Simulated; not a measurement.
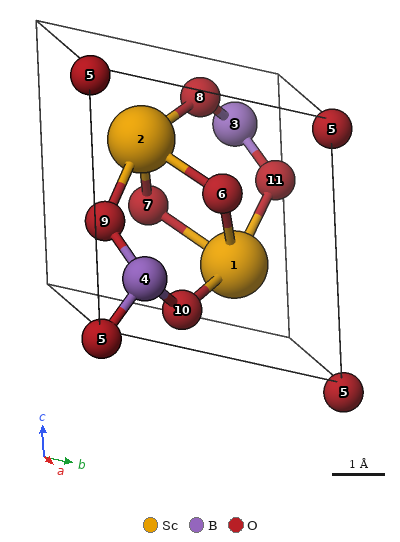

Figure 1. The structure (ball-and-stick view of the cell of the calculation, set on other vectors, seen slightly off an axis; atoms are numbered from 1 in the order of the input).

**Density-of-states calculation, with input and output: Sc2B2O7**

The run: density-of-states calculation of Sc2B2O7 (P1, 11 atoms in the cell). Method and program: DFT with r2SCAN, PAW plane waves, no spin polarisation.

The structure is a generated one, with these elements put on the sites of a known structure type; it need not be a known phase. Figures and captions count atoms from 1; the log counts them from 0 in places.

## Input
```yaml
crystal:
  lattice:
    - [3.10973452, 4.01097426, 0.17263571]
    - [3.11629468, -4.01598888, -0.11844803]
    - [0.98379293, -0.15742704, -4.30890339]
  atoms:
    - { symbol: Sc, position: [0.313693, 0.707676, 0.459642] }
    - { symbol: Sc, position: [0.690249, 0.300324, 0.511535] }
    - { symbol: B, position: [0.208391, 0.216307, 0.092223] }
    - { symbol: B, position: [0.789166, 0.777316, 0.933094] }
    - { symbol: O, position: [0.982681, 0.042024, 0.944122] }
    - { symbol: O, position: [0.413146, 0.407505, 0.757788] }
    - { symbol: O, position: [0.607124, 0.586938, 0.200548] }
    - { symbol: O, position: [0.387019, 0.118413, 0.277836] }
    - { symbol: O, position: [0.900144, 0.617238, 0.719897] }
    - { symbol: O, position: [0.595661, 0.890824, 0.727302] }
    - { symbol: O, position: [0.088661, 0.372795, 0.277916] }
kpoints:
  mp_grid: { grid: [4, 4, 4], shift: [0.0, 0.0, 0.0] }
magnetization:
  spin_polarized: false
scf:
  occupations: { method: fermi_dirac }
  lower_state_search: "off"
  max_iter: 200
hamiltonian:
  pseudopotentials: { kind: paw }
  xc: r2scan
basis:
  ecutwfc: 500
  fft_grid_basis: typed
output:
  forces: true
  stress: true
  eigenvalues: true
  populations: true
  elf: true
  write_potential: true
  volumetric_format: npy
  dos:
    e_range: [-12, 8]
    de: 0.05
    projected: { site_lists: { B: [B], O: [O], Sc: [Sc] } }
checkpoint:
  read: saved_state
```

Hardware: 1 thread of an x86-64 CPU, shared host.

## Output
```
Engine: dft, x86_64-unknown-linux-gnu
Pseudopotentials: kind: paw
Pseudopotential: Sc, paw, valence charge 11, recommended cutoff 500 eV (meta_gga), Sc.paw
Pseudopotential: B, paw, valence charge 3, recommended cutoff 500 eV (meta_gga), B.paw
Pseudopotential: O, paw, valence charge 6, recommended cutoff 500 eV (meta_gga), O.paw
Functional definition: r2SCAN
  parameter k0 = 0.174
  parameter k1 = 0.065
  parameter a1 = 4.9479
  exchange = r2scan_x(k0 = k0, k1 = k1, a1 = a1)
  correlation = r2scan_c
Crystal: 11 atoms, lattice volume = 107.743 Å³
Basis set: ecut = 500 eV, 2745 PW (Γ), exchange–correlation on 160×160×144 points (64 copies of the dense FFT grid, shifted against one another)
Bands: 46, of which v1, the nominal top of the filled ones, is band 35 counted from 1 (34 counted from 0)
Symmetry: 1 space group operations
Space group: P1 (ITA 1), of the structure as read, at distance tolerance 4.8e-5 Å
k-points: 36 of 64 (time reversal used)
Non-local potential: Sc, projectors of the file, l = 0: 3, l = 1: 2, l = 2: 3, l = 3: 1
Non-local potential: B, projectors of the file, l = 0: 2, l = 1: 2, l = 2: 1
Non-local potential: O, projectors of the file, l = 0: 2, l = 1: 2, l = 2: 1
PAW form: soft (Blöchl's): semilocal exchange-correlation on the pseudo side does not see the compensation charge
PAW frozen core: Sc, regenerated for the run's functional (the file was generated under x = pbe(κ = 0.804, μ = 0.2195149727645171), c = pbe(β = 0.06672455060314922))
PAW frozen core: B, regenerated for the run's functional (the file was generated under x = pbe(κ = 0.804, μ = 0.2195149727645171), c = pbe(β = 0.06672455060314922))
PAW frozen core: O, regenerated for the run's functional (the file was generated under x = pbe(κ = 0.804, μ = 0.2195149727645171), c = pbe(β = 0.06672455060314922))
PAW one-centre angular grid: Sc, 590 points (default); XC on 160 Gauss nodes
PAW one-centre angular grid: B, 302 points (default); XC on 160 Gauss nodes
PAW one-centre angular grid: O, 302 points (default); XC on 160 Gauss nodes
Initial density: read from a saved state, or passed on in memory by an earlier SCF of this step, an earlier step, the calling program or the single point that the run made first
Initial wavefunctions: pseudopotential atomic-orbital guess
Functional: x = r2scan, c = r2scan; τ floored in thin density (d = 2e-4 eV/Å³)
iter 1 solved again at ethr=1.64e-6 eV; its pass at ethr=3.10e-3 eV (dr2=1.15e-3 eV) is discarded
SCF iter   1: F=-8583.658545 eV  HF=-8583.649435 eV  |F-HF|=9.11e-3  |Δ(HF+E_count)|=         —  Δρ=2.06e-3  dr2=1.14e-3  dr2_τ=1.47e-3  ethr=1.64e-6  ⟨swp⟩=2.6  Hψ=10329  notcnv=0
preconditioner: auto → LDOS  [metal: Δε(μ)=0.001 eV  Ē_g=16.887 eV  σ=0.100 eV  W_gap=0.00  n_scr=24 (ndim 8)  ℏωp=29.1 eV  f_vac=0.040  D(μ)=8.58/eV (n_scr^D=92)  β→1.0]
SCF iter   2: F=-8583.659303 eV  HF=-8583.659483 eV  |F-HF|=1.80e-4  |Δ(HF+E_count)|=   1.00e-2  Δρ=4.39e-4  dr2=2.39e-4  dr2_τ=1.30e-5  ethr=1.63e-6  ⟨swp⟩=2.0  Hψ=2825  notcnv=0
SCF iter   3: F=-8583.659419 eV  HF=-8583.659494 eV  |F-HF|=7.50e-5  |Δ(HF+E_count)|=   1.12e-5  Δρ=2.56e-4  dr2=8.59e-5  dr2_τ=3.36e-6  ethr=3.42e-7  ⟨swp⟩=2.0  Hψ=3000  notcnv=0
SCF iter   4: F=-8583.659471 eV  HF=-8583.659485 eV  |F-HF|=1.40e-5  |Δ(HF+E_count)|=   9.33e-6  Δρ=1.30e-4  dr2=1.82e-5  dr2_τ=1.19e-6  ethr=1.23e-7  ⟨swp⟩=2.3  Hψ=2469  notcnv=0
SCF iter   5: F=-8583.659484 eV  HF=-8583.659484 eV  |F-HF|=4.94e-7  |Δ(HF+E_count)|=   5.49e-7  Δρ=3.02e-5  dr2=9.30e-7  dr2_τ=1.05e-7  ethr=2.60e-8  ⟨swp⟩=1.8  Hψ=2526  notcnv=0
SCF iter   6: F=-8583.659484 eV  HF=-8583.659484 eV  |F-HF|=1.59e-7  |Δ(HF+E_count)|=   1.51e-7  Δρ=1.37e-5  dr2=2.15e-7  dr2_τ=1.10e-8  ethr=1.33e-9  ⟨swp⟩=2.3  Hψ=2883  notcnv=0
SCF iter   7: F=-8583.659484 eV  HF=-8583.659484 eV  |F-HF|=2.95e-8  |Δ(HF+E_count)|=   3.38e-9  Δρ=5.55e-6  dr2=3.73e-8  dr2_τ=2.17e-9  ethr=1.43e-10  ⟨swp⟩=8.9  Hψ=9607  notcnv=0
SCF 1 converged in 7 iterations: F = -8583.659484 eV  dr2 = 3.73e-8
  greatest PAW one-centre occupation: 1.000 electrons in one spin orbital (limit 2), on the Sc atom at site 1 (counted from 0), in its partial waves of l = 1
```

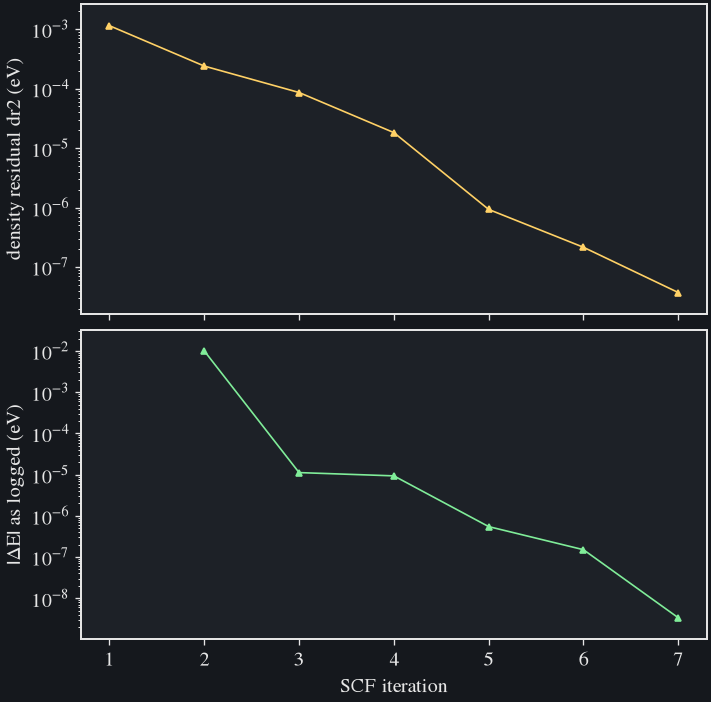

Figure 2. Convergence of the self-consistent field: density residual dr2 and size of the energy change against the SCF iteration. The residual falls at every step.

```
SCF converged after 7 iterations
Free energy (F): -8583.659484 eV
Harris-Foulkes:  -8583.659484 eV  (|F-HF|=2.95e-8)
Internal energy: -8583.390270 eV  (E = F + TS)
E sigma→0 (E₀):  -8583.524877 eV
Entropy (-TS):   -0.269215 eV (-24.474 meV/atom)
Fermi energy:    6.412827 eV
--- Per-component energies (eV) ---
  E_band       = -442.054358
  E_kinetic    = 1864.484812
  E_local      = -4225.398333  (includes V_loc(G=0)·N_el)
  E_nonlocal   = 510.227245
  E_hartree    = 1476.084481
  E_xc         = -779.236040
  E_vxc        = -1110.622031  (∫ρ·V_xc dr)
  E_paw        = -3206.750850  (= ΣΔE_a)
  E_vpaw       = -504.412039  (= ΣTr[D̂ρ^β])
  E_aug_tail   = 0.007270  (compensation charges beyond the density's cutoff)
  E_vtau       = 71.490249  (kinetic-family band-sum trace: ∫τ·v_τ [+ j·A + Jᵃ·Aᵃ] dr)
  E_ewald      = -4222.071401
  E_core_change = -0.737454  (= ΣΔE_core)
  E_smearing   = -0.269215  (= −TS)
  E_closure    = -0.000000  (closes the sum)
  Σ components = -8583.659484   (vs F -8583.659484, Δ=0.00e0)
--- Forces (eV/Å), atoms counted from 1 ---
  atom   1  Sc    -0.85935124    -0.27885475    -0.34652391
  atom   2  Sc     0.79138483     2.20851537    -0.46572077
  atom   3  B     -0.11254379    -1.39653297     1.03916491
  atom   4  B     -1.27442931    -0.65204072     2.08201031
  atom   5  O      1.23315633     1.08006891    -1.45738231
  atom   6  O     -2.71302779    -1.19653416    -3.22385165
  atom   7  O      3.63468059    -0.98384396     1.80270335
  atom   8  O     -2.17588017     1.48960273     0.69148237
  atom   9  O      1.75150374     0.28402509    -0.74165755
  atom  10  O     -0.11168550     0.17199047    -0.43265843
  atom  11  O     -0.16370261    -0.72637826     1.05252279
  max |Σ_I F_I| component: 1.05e-4 eV/Å
--- Stress (GPa, compression-positive) ---
        2.467141      -3.093444       0.374814
       -3.093448      11.992897      -6.197488
        0.374817      -6.197484      -0.609842
  P = ⅓ Tr σ = 4.6167 GPa (46.167 kbar)
--- Band table (eV; the first three rows and the last of 36) ---
  k-point 0: bands = ["-42.7088", "-42.1890", "-20.6293", "-20.5582", "-20.4738", "-20.0834", "-20.0184", "-19.9612", "-14.0438", "-12.7244", "-12.1229", "-11.2526", "-11.1831", "-11.0076", "-10.8415", "-1.1571", "-0.3049", "0.6214", "1.3576", "1.6789", "1.9179", "2.3892", "2.6890", "2.8218", "3.4830", "3.9945", "4.0701", "4.7156", "5.1860", "5.4089", "5.6134", "5.7502", "5.9958", "6.1055", "6.4102", "6.6269", "11.9729", "12.2571", "12.5459", "12.5694", "12.9524", "13.4417", "13.9402", "14.1981", "14.5211", "14.7057"]
  k-point 1: bands = ["-42.7086", "-42.1888", "-20.6297", "-20.5582", "-20.4838", "-20.0822", "-20.0260", "-19.9607", "-13.8425", "-12.7736", "-12.0769", "-11.3769", "-11.2903", "-11.0692", "-10.8458", "-1.4449", "0.2644", "0.6051", "1.4355", "1.5942", "1.9217", "2.4520", "2.7735", "3.0315", "3.8542", "3.9717", "4.2609", "4.5796", "4.9018", "5.1640", "5.3122", "5.6965", "5.7927", "6.1890", "6.4140", "6.5557", "12.1064", "12.2999", "12.5043", "12.6813", "12.9448", "13.2627", "14.1412", "14.3605", "14.7008", "15.0485"]
  k-point 2: bands = ["-42.7084", "-42.1887", "-20.6305", "-20.5588", "-20.4930", "-20.0808", "-20.0335", "-19.9600", "-13.5469", "-12.9329", "-12.0035", "-11.5277", "-11.3495", "-11.1696", "-10.8417", "-1.6520", "0.5021", "1.0050", "1.3510", "1.6641", "1.8906", "2.5721", "3.0719", "3.3874", "3.7139", "3.9243", "4.3409", "4.4502", "4.5680", "4.6812", "5.3229", "5.5515", "5.8823", "5.9653", "6.5171", "6.6306", "12.1714", "12.3187", "12.4470", "12.8646", "12.9384", "13.0887", "14.2578", "14.6308", "14.8500", "15.3872"]
  k-point 35: bands = ["-42.7070", "-42.1900", "-20.6649", "-20.5904", "-20.4659", "-20.0642", "-20.0471", "-19.9393", "-13.5806", "-12.8512", "-12.0940", "-11.4853", "-11.2964", "-11.0433", "-10.9388", "-1.1968", "0.2727", "0.2821", "1.1350", "1.4660", "1.7114", "2.3779", "2.8608", "3.2301", "3.9463", "4.1866", "4.4642", "4.7911", "4.9861", "5.2250", "5.5775", "5.7512", "5.8071", "6.1941", "6.3838", "6.5083", "11.8627", "12.0145", "12.4098", "12.9582", "13.1388", "13.2433", "13.9062", "14.3018", "14.8350", "14.8838"]
--- Löwdin populations: 11 sites ---
  site symbol       q [e]
     0     Sc      9.6748
     1     Sc      9.7298
     2      B      2.3858
     3      B      2.4039
     4      O      6.4318
     5      O      6.4276
     6      O      6.4896
     7      O      6.5262
     8      O      6.5316
     9      O      6.5218
    10      O      6.5479
  spilling = 0.004703 (of n_electrons = 70.000000)
```

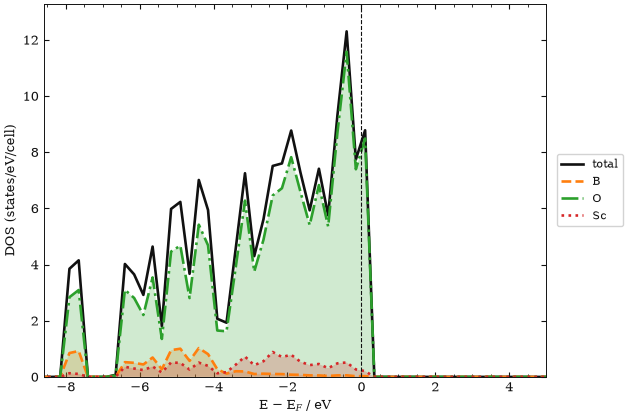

Figure 3. Density of states (projected on Löwdin-orthogonalised atomic shells), with energies from the Fermi level. There are states at the Fermi level: a metal at this level of theory.

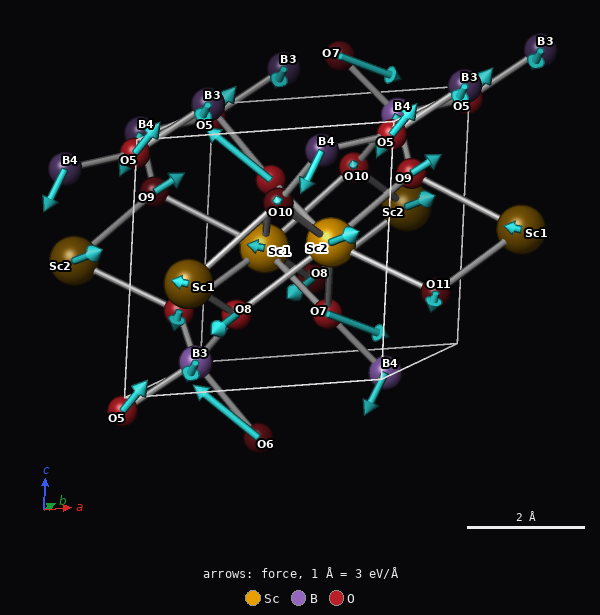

Figure 4. Forces on the atoms as teal arrows (ball-and-stick view of the cell of the calculation, seen slightly off an axis; neighbours outside the cell are drawn fainter; atoms are numbered from 1 in the order of the input). The largest act on O6 (4.38 eV/Å); O7 (4.17 eV/Å); O8 (2.73 eV/Å); B4 (2.53 eV/Å), among others. The geometry is not a stationary point of this energy.

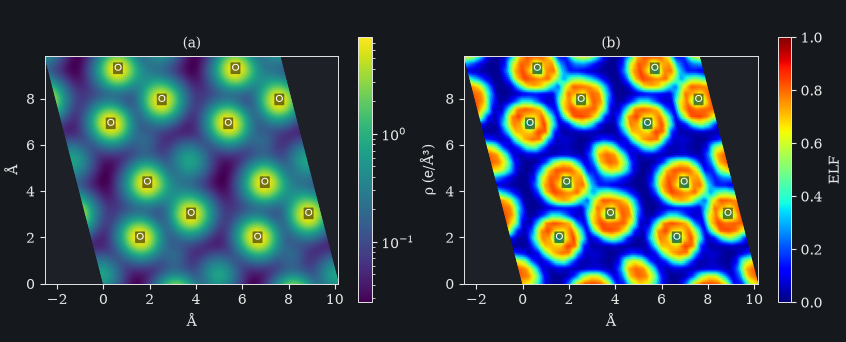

Figure 5. (a) valence pseudo-density; (b) electron localisation function on the plane of lattice vectors 1 and 2 of the input at fractional height 0.758 along vector 3, 2 × 2 cells, interpolated from points about 0.3 Å apart. The plane passes within 0.2 Å of O sites. The density in this plane falls to 0.029 e/Å³ at its lowest. The fields are smooth PAW fields, not the true ones close to the nuclei.

## Summary

```csv
quantity,value
outcome,converged
space group (tolerance 0.01 Å),P1 (1)
electrons treated,70
free energy,−8583.6595 eV
Fermi energy,6.413 eV
pressure,4.62 GPa
electronic character,metal
largest force (length of the vector),4.380 eV/Å
wall time,33 s
peak memory,0.77 GiB
```
